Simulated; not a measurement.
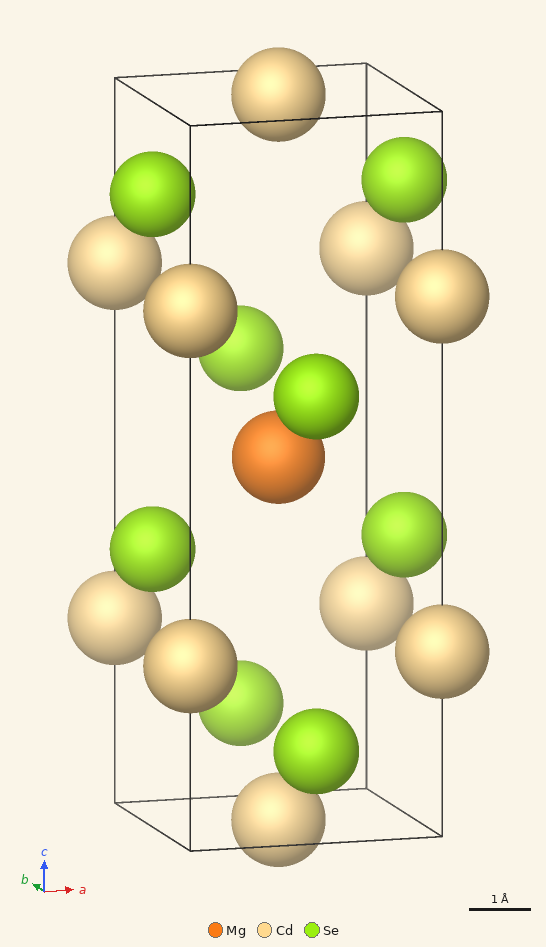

Drawn in the spheres-only manner and seen slightly off an axis. One simulation cell is framed, with atoms on its boundary repeated.

```xyz
8
Lattice="4.3540 0.0000 0.0000 0.0000 4.3540 0.0000 0.0000 0.0000 12.2377" Properties=species:S:1:pos:R:3 pbc="T T T"
Mg    2.1770    2.1770    6.1189
Cd    0.0000    0.0000    9.1154
Cd    2.1770    2.1770   12.2377
Cd    4.3540    0.0000    3.1223
Se    2.1770    0.0000    1.5606
Se    4.3540    2.1770    4.6894
Se    2.1770    0.0000    7.5483
Se    0.0000    2.1770   10.6771
```

Method used: unnamed code, DFT PBE, scalar-relativistic, plane waves, PAW. It ran with wavefunction cutoff 420 eV, a 6×6×4 grid in reciprocal space, Gaussian smearing of 0.02 eV, no spin polarisation.

Predict the Bader charges.

Answer. Mg +1.59 e; Cd +0.72 e; Se -1.16 to -0.73 e.

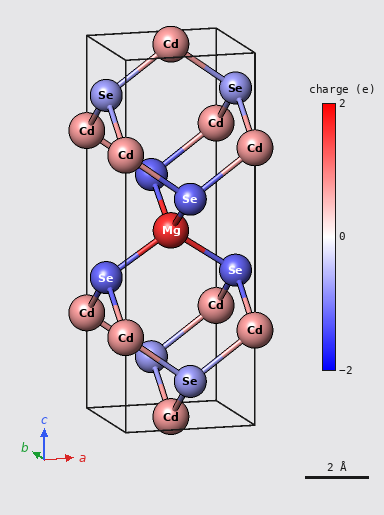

The atoms coloured by those charges.

Starting structure: a structure type filled with these elements by a generator (whether the compound takes this form wasn't checked). Earlier steps of the study may have refined or changed the cell and positions. It was run through an electronic-structure code as a DFT input.

Run time: the PBE single point behind this (8 atoms in its input) took 7.4 min of wall time on one thread of Arm Neoverse V1, with a peak memory of 1.5 GiB. The command was `dft run input.yaml --threads 1 --pin off --max-ram 2560MiB --backend cpu --events-out ev --progress --plain --runs-dir out`. The host was shared, so the time is rough. The program was a development build.
